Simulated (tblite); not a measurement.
Run report: C$_{3}$H$_{7}$NSe, saddle-point search

C$_{3}$H$_{7}$NSe, SMILES CNC(C)=[Se], computed with GFN2-xTB saddle search (eigenvector following) and harmonic vibrations, gas phase (tblite 0.8.0).

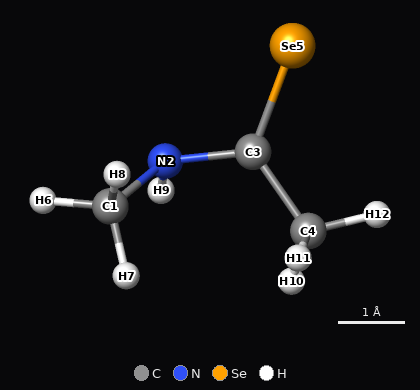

The structure as given in the input (ball-and-stick view, seen at a tilt; atoms are numbered from 1 in the order of the input). Bond lengths as drawn: C–C 1.49 Å, C–H 1.09 to 1.10 Å, C–N 1.41 to 1.46 Å, C–Se 1.76 Å and H–N 1.02 Å.

Key numbers

```json
{"quantity": "outcome", "value": "converged"}
{"quantity": "total energy", "value": "−436.8005 eV"}
{"quantity": "point group", "value": "C1"}
{"quantity": "hardware", "value": "1 CPU thread, shared host"}
{"quantity": "wall time", "value": "1.2 s"}
{"quantity": "peak memory", "value": "0.19 GiB"}
```

Input file
```
{"job": {"xc": "GFN2-xTB", "basis": "xTB", "kind": "saddle"}, "charge": 0, "multiplicity": 1}
C     -1.573814     0.057828     0.319086
N     -0.574804     0.859274    -0.373743
C      0.754760     0.634958     0.028333
C      1.377665    -0.702848    -0.204982
Se     1.611732     1.953348     0.828367
H     -2.558747     0.429040     0.040827
H     -1.520389    -1.015067     0.090162
H     -1.440129     0.195912     1.391177
H     -0.669020     0.733947    -1.379024
H      1.029719    -1.148845    -1.136862
H      1.101133    -1.374535     0.611479
H      2.461894    -0.623012    -0.214820
```

The first line tells a small driver script what to run in tblite; the rest is the geometry in Å.

Run as:
```bash
OMP_NUM_THREADS=1 python <driver script> task.json out
```

Output
```
step      E/eV     max force
  0    -436.80022   0.0350
  1    -436.80006   0.1217
  2    -436.80018   0.0361
  3    -436.80040   0.0241
  4    -436.80043   0.0355
  5    -436.80049   0.0020
lowest wavenumbers (cm-1): -212.5 88.8 194.8 235.3 300.7 323.9
```

Trajectory as extended XYZ (Å, eV, eV/Å), 6 frames, from step=0 to step=5
```
12
Properties=species:S:1:pos:R:3:forces:R:3 step=0 energy=-436.80022
C    -1.5738    0.0578    0.3191    0.0040   0.0050   0.0020
N    -0.5748    0.8593   -0.3737    0.0000   0.0020  -0.0040
C     0.7548    0.6350    0.0283   -0.0010   0.0040   0.0030
C     1.3777   -0.7028   -0.2050   -0.0040   0.0050  -0.0060
Se    1.6117    1.9533    0.8284   -0.0080  -0.0040   0.0210
H    -2.5587    0.4290    0.0408    0.0020  -0.0050   0.0010
H    -1.5204   -1.0151    0.0902    0.0120   0.0050   0.0130
H    -1.4401    0.1959    1.3912    0.0030   0.0140   0.0010
H    -0.6690    0.7339   -1.3790    0.0110  -0.0320  -0.0090
H     1.0297   -1.1488   -1.1369   -0.0030   0.0100  -0.0080
H     1.1011   -1.3745    0.6115   -0.0090   0.0010  -0.0110
H     2.4619   -0.6230   -0.2148   -0.0050  -0.0030  -0.0020
12
Properties=species:S:1:pos:R:3:forces:R:3 step=1 energy=-436.80006
C    -1.5613    0.0484    0.3285   -0.0040   0.0020  -0.0020
N    -0.5780    0.8668   -0.3669    0.0050  -0.0080  -0.0010
C     0.7578    0.6443    0.0183    0.0020   0.0000   0.0070
C     1.3652   -0.7023   -0.2031    0.0220  -0.0630   0.0160
Se    1.6335    1.9725    0.7810   -0.0100  -0.0130  -0.0020
H    -2.5536    0.3948    0.0439    0.0100  -0.0050   0.0030
H    -1.4837   -1.0254    0.1109    0.0010   0.0130   0.0050
H    -1.4338    0.2013    1.3996   -0.0010   0.0020  -0.0040
H    -0.6805    0.7512   -1.3727    0.0030  -0.0080   0.0010
H     1.0712   -1.1105   -1.1738    0.0320   0.0250   0.0780
H     1.0116   -1.3931    0.5711    0.0420   0.0690  -0.0910
H     2.4516   -0.6480   -0.1366   -0.1010  -0.0150  -0.0110
12
Properties=species:S:1:pos:R:3:forces:R:3 step=2 energy=-436.80018
C    -1.5645    0.0503    0.3207   -0.0010   0.0010   0.0000
N    -0.5756    0.8691   -0.3662   -0.0010  -0.0030  -0.0030
C     0.7570    0.6417    0.0256   -0.0020   0.0020  -0.0010
C     1.3661   -0.7033   -0.2018   -0.0080   0.0250  -0.0060
Se    1.6291    1.9620    0.8049   -0.0020   0.0000   0.0080
H    -2.5544    0.3990    0.0313    0.0050  -0.0030   0.0020
H    -1.4869   -1.0228    0.1000    0.0030   0.0070   0.0060
H    -1.4433    0.1992    1.3931    0.0000   0.0040  -0.0020
H    -0.6728    0.7570   -1.3729    0.0030  -0.0110  -0.0010
H     1.0319   -1.1348   -1.1448   -0.0120  -0.0050  -0.0300
H     1.0630   -1.3788    0.6000   -0.0170  -0.0210   0.0240
H     2.4502   -0.6384   -0.1899    0.0310   0.0040   0.0020
12
Properties=species:S:1:pos:R:3:forces:R:3 step=3 energy=-436.80040
C    -1.5603    0.0469    0.3248   -0.0010   0.0010   0.0000
N    -0.5768    0.8708   -0.3634    0.0020  -0.0010  -0.0010
C     0.7582    0.6448    0.0215    0.0000   0.0010   0.0020
C     1.3623   -0.7031   -0.2014    0.0040  -0.0120   0.0040
Se    1.6373    1.9695    0.7857   -0.0030  -0.0030  -0.0010
H    -2.5523    0.3870    0.0330    0.0010   0.0000   0.0010
H    -1.4747   -1.0263    0.1086    0.0000   0.0020   0.0010
H    -1.4414    0.2011    1.3967    0.0000   0.0010   0.0000
H    -0.6777    0.7627   -1.3701    0.0010  -0.0030   0.0000
H     1.0505   -1.1192   -1.1606    0.0070   0.0050   0.0130
H     1.0276   -1.3867    0.5831    0.0070   0.0130  -0.0190
H     2.4473   -0.6478   -0.1579   -0.0180  -0.0030  -0.0010
12
Properties=species:S:1:pos:R:3:forces:R:3 step=4 energy=-436.80043
C    -1.5595    0.0455    0.3289    0.0040   0.0020   0.0010
N    -0.5782    0.8688   -0.3629    0.0020   0.0030   0.0000
C     0.7585    0.6456    0.0176    0.0020   0.0010   0.0010
C     1.3624   -0.7029   -0.2010    0.0080  -0.0220   0.0010
Se    1.6405    1.9761    0.7683   -0.0020  -0.0030  -0.0020
H    -2.5521    0.3873    0.0422   -0.0080   0.0030  -0.0020
H    -1.4768   -1.0273    0.1116    0.0000  -0.0090  -0.0020
H    -1.4357    0.1986    1.4003    0.0020   0.0020   0.0040
H    -0.6827    0.7615   -1.3692    0.0000   0.0000  -0.0010
H     1.0762   -1.1063   -1.1743    0.0110   0.0090   0.0300
H     1.0011   -1.3940    0.5652    0.0130   0.0190  -0.0270
H     2.4464   -0.6529   -0.1267   -0.0320  -0.0050  -0.0030
12
Properties=species:S:1:pos:R:3:forces:R:3 step=5 energy=-436.80049
C    -1.5596    0.0457    0.3282    0.0000   0.0000   0.0000
N    -0.5781    0.8692   -0.3630    0.0000   0.0000   0.0000
C     0.7584    0.6455    0.0182    0.0000   0.0000   0.0000
C     1.3624   -0.7030   -0.2007    0.0000   0.0020   0.0000
Se    1.6400    1.9752    0.7704    0.0000   0.0000   0.0000
H    -2.5523    0.3877    0.0413   -0.0010   0.0000   0.0000
H    -1.4770   -1.0273    0.1103    0.0000   0.0000   0.0000
H    -1.4360    0.1984    1.3997    0.0000   0.0000   0.0000
H    -0.6819    0.7620   -1.3694    0.0000   0.0000   0.0000
H     1.0728   -1.1084   -1.1710    0.0000   0.0000  -0.0020
H     1.0057   -1.3927    0.5674   -0.0010  -0.0010   0.0010
H     2.4456   -0.6523   -0.1313    0.0020   0.0000   0.0000
```

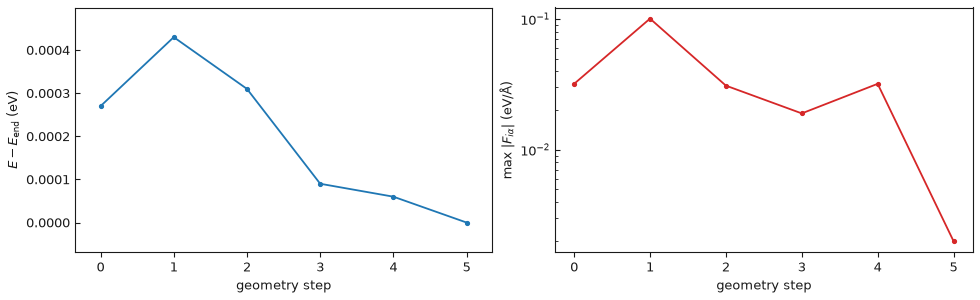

Progress of the saddle-point search, step by step (steps are counted from 0).

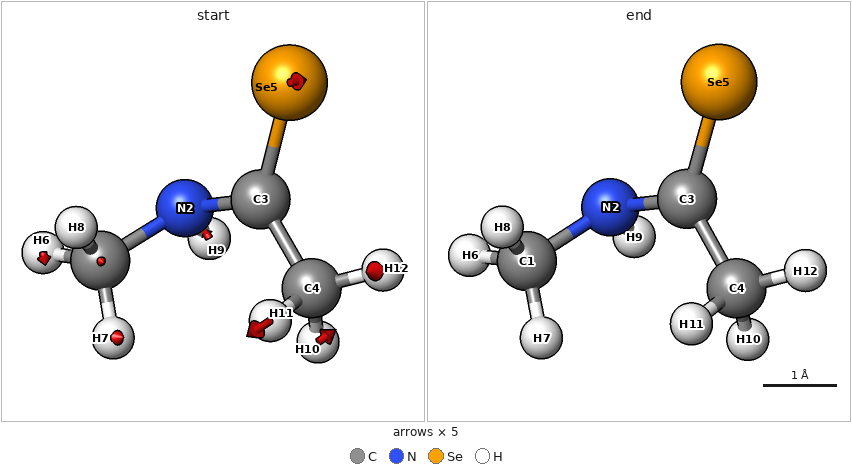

Before (left) and after (right) the saddle-point search, at one scale (ball-and-stick view, seen at a tilt). The red arrows give the displacements, magnified 5 times. After 5 geometry steps the energy has fallen by next to nothing (0.0 eV). Largest force component: 0.032 eV/Å at the start, 0.002 eV/Å at the end. The atom that moves furthest after the best rigid fit is H11 (0.11 Å). By element the largest moves are H 0.11 Å, Se 0.07 Å, C 0.02 Å, N 0.01 Å. (Atoms are counted from 1 in the order of the input.)

Hardware used: one thread of Arm Neoverse V1. The machine was shared with other jobs.
